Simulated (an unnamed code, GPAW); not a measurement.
# HfO2 (111), 2 units: dipole along the normal against field, fitted and tested on a withheld row

System: HfO2 (111), 2 units, 4 O and 2 Hf in the cell. Cell as run: a = 3.411, b = 3.411, c = 22.879 Å, angles 90.0, 90.0, 120.0°, 6 atoms.

Method: unnamed-code plane waves; layer without images along its normal, relaxation of atoms and in-plane cell; induced dipole against applied field (GPAW 26.7.0 and the unnamed code). Settings shared by all rows: cutoff 500 eV. The levels nearest the Fermi level on the mesh lie 4.55 eV apart, so the slab is gapped there: the smearing puts the Fermi level inside the gap, and from either face the ionisation energy is the work function plus 1.4 eV. Both are Kohn-Sham levels on the mesh, and semilocal gaps are too small, so the affinity tends to come out too large and the ionisation energy too small. The layer's cell and atoms come from the relaxation; spin-orbit coupling and temperature are left out.

Results; the value marked ? is withheld:

```csv
field (V/Å),dipole along the normal (e·Å)
-0.2,-0.0601
-0.1,-0.0301
-0.05,-0.0150
0,-0.0002
0.05,0.0150
0.1,?
0.2,0.0601
0.3,0.0902
```

Q: Choose a law, fit it, and give the withheld dipole along the normal (field = 0.1 V/Å).

**Law.** In a weak field the induced dipole is proportional to the field, so the points should lie on a straight line whose intercept is the permanent dipole. In symbols, p = c0 + c1 F, with dipole along the normal in e·Å.

**Fit.** Least squares on 7 rows: the means are 0.0285714 for F and 0.00855714 for the value; the sums about the means are Sxx = 0.179286 and Sxy = 0.0538986. So c1 = Sxy/Sxx = 0.300629 and c0 = 0.00855714 − c1 × 0.0285714 = -3.2271e-5.

```csv
field (V/Å),computed,fit,computed − fit
-0.2,-0.0601,-0.06016,0.00006
-0.1,-0.0301,-0.03010,0.00000
-0.05,-0.0150,-0.01506,0.00006
0,-0.0002,-0.00003,-0.00017
0.05,0.0150,0.01500,0.00000
0.2,0.0601,0.06009,0.00001
0.3,0.0902,0.09016,0.00004
```

The slope, 0.301 e Å²/V, is the response of the cell; times 14.40 eV Å it is a polarisability volume α of 4.33 Å³. Over the cell's area of 10.08 Å², 4πα/A = 5.4 Å, which in a slab model is d (1 − 1/ε).

**Prediction.** At field = 0.1 V/Å the law predicts 0.03003 e·Å. The computed value is 0.0301 e·Å, within one unit of its last digit of the prediction. The row lies between fitted rows, so this is an interpolation. The miss is of the size of the rounding of the printed values.

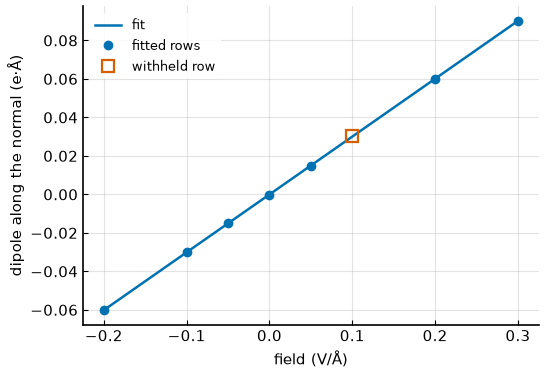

The rows, the fitted law and the withheld row.

Wall times in the study that this comes from, which may hold more runs than are used here (GPAW, whole script, PBE, HfO2, 6 atoms, k-mesh 9×9, cutoff 500 eV): 8 runs, 69 s to 3.3 min each, on 1 thread of Intel Xeon Platinum 8259CL at 2.50GHz (Skylake/Cascade Lake), shared host.

[Logs are printed without paths, hosts, clocks, repeated set-up lines and the standing remarks that a program may print on its own settings, such as how far it seeks lower states.]

[Hosts, paths, dates, database ids (printed as entryN), source tags and the programs' standing remarks are cut or masked in the printed files.]
